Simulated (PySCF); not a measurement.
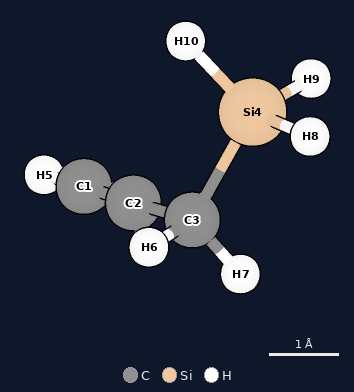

Starting structure of C3H6Si. Style: ball-and-stick. Shown from a free direction.

The start comes from GFN2-xTB. Its atoms were then displaced at random by about 0.01 Å.

These are results of PySCF 2.14.0, density-fitted response routines, PBE0-D3(BJ)/def2-SVP geometry optimisation, gas phase, not measurements.

```xyz
10

C     2.3834   -0.3096   -0.0154
C     1.2748    0.2147    0.0701
C    -0.0531    0.8007    0.1690
Si   -1.3735   -0.4867   -0.1436
H     3.3153   -0.7166   -0.1074
H    -0.1523    1.2399    1.1725
H    -0.1043    1.6189   -0.5424
H    -2.6792    0.2041   -0.0159
H    -1.2561   -1.0260   -1.4707
H    -1.3045   -1.5605    0.8627
```

> What does the optimiser find from here?

H5 moves most after the best rigid fit: 0.063 Å. By element the largest moves are H 0.063 Å, C 0.036 Å, Si 0.023 Å. Among the contacts that change: Si4–H9 1.437 → 1.492 Å, C1–H5 1.021 → 1.074 Å, C3–Si4 1.870 → 1.902 Å, Si4–H10 1.473 → 1.492 Å. Among the angles between lasting bonds that change: Si4–C3–H7 112.1° → 108.5°, Si4–C3–H6 111.3° → 108.4°, C2–C3–H6 107.8° → 110.7°. The energy falls by 14.7 kJ/mol in 5 geometry steps. The run took 25 s on 1 thread of Arm Neoverse N1, on a shared host.

History of the run:

```
step  E − E(0), kJ/mol
   0              0.00
   1             -9.99
   2            -12.26
   3            -14.44
   4            -14.65
   5            -14.68
```

Final geometry:

```xyz
10

C     2.3809   -0.3078   -0.0246
C     1.2991    0.2301    0.0717
C    -0.0219    0.8171    0.1785
Si   -1.3868   -0.4703   -0.1339
H     3.3464   -0.7713   -0.1053
H    -0.1757    1.2515    1.1813
H    -0.1447    1.6405   -0.5459
H    -2.7214    0.1931   -0.0131
H    -1.2389   -1.0394   -1.5050
H    -1.2865   -1.5644    0.8754
```

The end point in the same view:

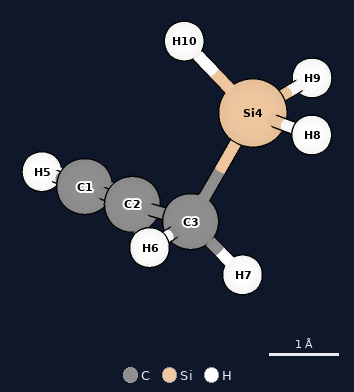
